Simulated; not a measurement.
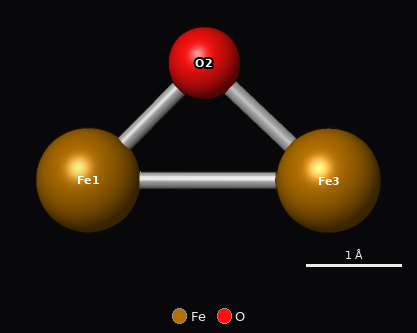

**Figure 1.** The structure (ball-and-stick view, seen on its broad side; atoms are numbered from 1 in the order of the input). Sticks mark near contacts. Bond lengths as drawn: Fe–Fe 2.55 Å and Fe–O 1.76 to 1.80 Å.

# Single-point calculation of Fe2O (charge −1)

- system: Fe2O, charge −1, multiplicity 6
- method: UKS B3LYP-D4/def2-TZVPPD

The geometry comes from this level: PBE0-D4/def2-TZVPPD.

Input:
```yaml
crystal:
  periodic: [false, false, false]
  atoms:
    - { symbol: Fe, position_ang: [-1.26798457, -0.28948492, -0.00268539] }
    - { symbol: O, position_ang: [-0.01642443, 0.94779116, -0.00476342] }
    - { symbol: Fe, position_ang: [1.28455898, -0.29912625, 0.00566881] }
magnetization:
  spin_polarized: true
  initial_magnetization: 5
total_charge: -1
basis:
  gaussian: { orbitals: def2-TZVPPD.json }
hamiltonian:
  xc: { name: B3LYP }
  dispersion: d4
```

Run as:
```bash
dft run input.yaml --threads 4 --pin off --max-ram 10240MiB --backend cpu --events-out ev --progress --plain --runs-dir out
```

What the program printed:
```
Engine: dft, aarch64-unknown-linux-gnu
Functional definition: B3LYP
  parameter a0 = 0.2
  parameter ax = 0.72
  parameter ac = 0.81
  exchange = (1 - a0 - ax)*slater_x + ax*b88_x + a0*exact_x
  correlation = (1 - ac)*vwn_rpa_c + ac*lyp_c
1286 factors; their error is unknown
mean field evaluation 1: about -70821.2124 eV, gradient 2.0e1 eV
mean field evaluation 2: about -70773.2584 eV, gradient 1.4e2 eV
mean field evaluation 4: about -70822.9555 eV, gradient 7.5e0 eV
mean field evaluation 8: about -70823.6358 eV, gradient 2.1e0 eV
mean field evaluation 16: about -70824.5877 eV, gradient 1.2e-1 eV
mean field evaluation 32: about -70798.5993 eV, gradient 6.9e1 eV
mean field evaluation 64: about -70798.4197 eV, gradient 6.8e1 eV
mean field evaluation 96: about -70823.7857 eV, gradient 4.4e-1 eV
mean field evaluation 128: about -70824.2167 eV, gradient 2.2e-4 eV
mean field evaluation 160: about -70824.7926 eV, gradient 2.5e-3 eV
mean field evaluation 192: about -70824.0166 eV, gradient 7.0e-2 eV
mean field evaluation 224: about -70824.0610 eV, gradient 5.9e-1 eV
mean field evaluation 256: about -70824.0190 eV, gradient 5.8e-2 eV
mean field evaluation 288: about -70824.7598 eV, gradient 3.2e0 eV
mean field evaluation 320: about -70823.7764 eV, gradient 2.6e0 eV
mean field evaluation 352: about -70824.5337 eV, gradient 9.7e-1 eV
mean field evaluation 384: about -70824.7922 eV, gradient 5.9e-2 eV
mean field -70824.79287344 eV, -2602.7631313300 hartree, gradient 5.8e-6 eV, S^2 10.156164; 17 other end points of the search recorded, 0 dependent functions left out
reference -70824.79305180 eV, -2602.7631378847 hartree; 33, 28 occupied and 141, 146 virtual orbitals, 1286 factors
Total energy: -70824.91461407 eV, -2602.7676052158 hartree
```

Results in brief:

| quantity | value |
| --- | --- |
| outcome | converged |
| total energy | −70824.9146 eV |
| mean-field energy | −70824.7931 eV |
| ⟨S²⟩ | 10.156 |
| SCF solution under orbital rotations | stable |
| hardware | 4 threads of Arm Neoverse N1, 54 GiB of memory available, shared host |
| wall time | 7 min (CPU time 27 min) |
| peak memory | 0.99 GiB |

Notes:

⟨S²⟩ is 10.16 against 8.75 for a pure state: the solution is spin-contaminated.
